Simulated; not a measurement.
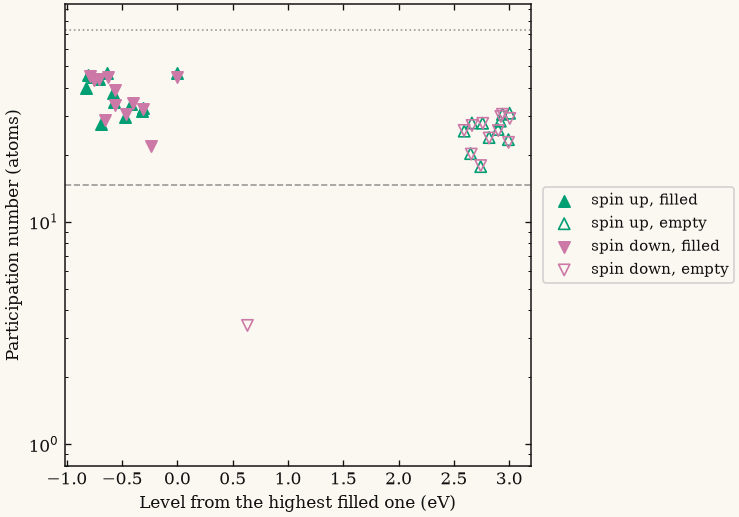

Levels near the gap of a 73-atom cell against the number of atoms over which each spreads (dotted: all atoms; dashed: a fifth of them). Host TiO₂ with interstitial O.

System: Ti24O49 (defect cell), 73 atoms in the cell, cell charge +1 e.

DFT, r2SCAN, PAW, plane waves, one k point, (0.25, 0.25, 0.25), 500 eV cutoff, Fermi-Dirac smearing of 0.01 eV.

**Which of these levels are localised (under the dashed line)?**

1 of the 48 levels shown spreads over less than a fifth of the cell: 0.63 eV (spin down, empty, over about 3 atoms, mostly O).

**How far apart are the highest filled and the lowest empty level?**

The lowest empty level lies 0.63 eV above the highest filled one.

**What is the spin state?**

The cell's moment is 1.0 μB.

One k point in a finite cell, so levels carry errors of tenths of an eV.

The r2SCAN single point behind this (73 atoms in its input) needed 15 s of wall time on one NVIDIA H100 GPU, with 4 threads of AMD EPYC 7R13. The host was shared, and the program was a development build.
